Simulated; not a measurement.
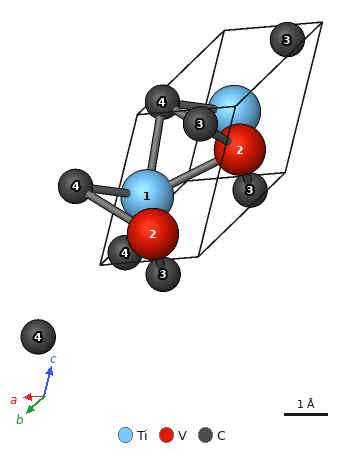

This is the input geometry for a relaxation of crystalline TiVC$_{2}$ (a generated structure, set up in Imm2) (coarse preliminary run). Style: ball-and-stick. Shown: the cell of the calculation, repeated 1 × 2 × 1 with one cell outlined, from a free direction.

Theory: DFT PBE, scalar-relativistic, plane waves, PAW.

Input
```yaml
crystal:
  lattice:
    - [-1.9403088198, 2.1000610751, 2.4579305169]
    - [1.9403088198, -2.1000610751, 2.4579305169]
    - [1.9403088198, 2.1000610751, -2.4579305169]
  atoms:
    - { symbol: Ti, position: [0.6110457319, 0.1110457319, 0.5] }
    - { symbol: V, position: [0.1103783658, 0.6103783658, 0.5] }
    - { symbol: C, position: [0.1890495239, 0.1890495239, 0.0] }
    - { symbol: C, position: [0.8641893584, 0.8641893584, 0.0] }
basis:
  ecutwfc: 420
kpoints:
  mp_grid: { grid: [6, 6, 6] }
hamiltonian:
  xc: pbe
scf:
  occupations: { method: gaussian, width: 0.1 }
  lower_state_search: "off"
output:
  forces: true
  stress: true
  eigenvalues: true
relax:
  adjacent_minimum: "off"
  f_tol: 0.04
  max_steps: 70
  cell: { stress_tol: 0.4 }
```

Launched with:
```bash
dft run input.yaml --threads 4 --pin off --max-ram 8192MiB --backend cpu --events-out ev --progress --plain --runs-dir out
```

What does the optimiser find from here?

After 2 accepted moves (3 points after the start) the energy has fallen by 1.7 meV per cell of the calculation. The largest force component goes from 0.056 to 0.03 eV/Å. The pressure goes from 0.10 to −0.06 GPa. At 1 point the geometry stayed and the basis and grid were re-selected for the new cell (energy shift of 0.1 meV per cell of the calculation at most each time). No atom moves by more than 0.005 Å relative to the cell. The volume changes by −0.2 %, with a = b = c 3.770 → 3.766 Å (−0.1 %), α 118.1° → 117.7°, β 112.3° → 112.2°, γ 98.6° → 99.0°. Some distances before and after: Ti1–V2 2.461 → 2.443 Å, V2–C3 1.978 → 1.985 Å, Ti1–V2 (another image) 2.859 → 2.865 Å, C3–C4 1.597 → 1.593 Å. The space group stays Imm2 (No. 44). The run took 2.7 s on 4 threads of Intel(R) Xeon(R) 6975P-C (Granite Rapids), with other jobs on the host, peak memory 0.45 GiB.

Final geometry:

```
Ti V C
1.0
    -1.94718    2.10095    2.44440
     1.94718   -2.10095    2.44440
     1.94718    2.10095   -2.44440
Ti V C
1 1 2
Cartesian
  0.0000 2.1009 0.5391
  1.9472 0.0000 0.5401
  0.0000 0.0000 0.9282
  0.0000 0.0000 4.2242
```
